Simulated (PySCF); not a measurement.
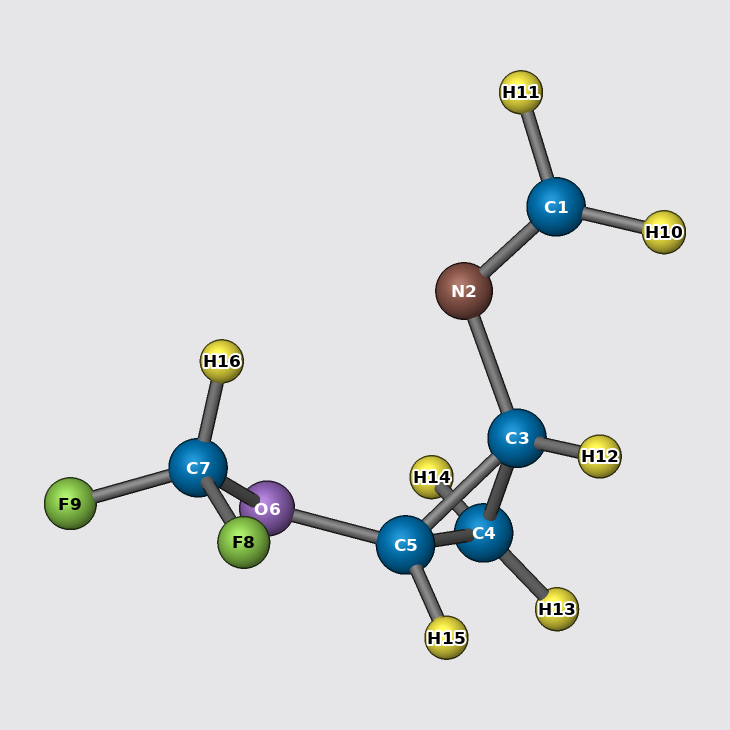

The questions are on isotropic NMR shieldings of the F atoms. Geometry: a frame of a GFN2-xTB molecular-dynamics simulation, not a minimum. Properties computed with GIAO PBE0/pcSseg-1 NMR shielding, non-relativistic, gas phase (PySCF 2.14.0).

Give the isotropic NMR shieldings of the F atoms atom by atom.

| atom | σ (ppm) |
| --- | --- |
| F8 | 257.9 |
| F9 | 282.7 |

The PBE0/pcSseg-1 NMR shielding run behind this (16 atoms in its input) took 81 s of wall time on one thread (processor not recorded).
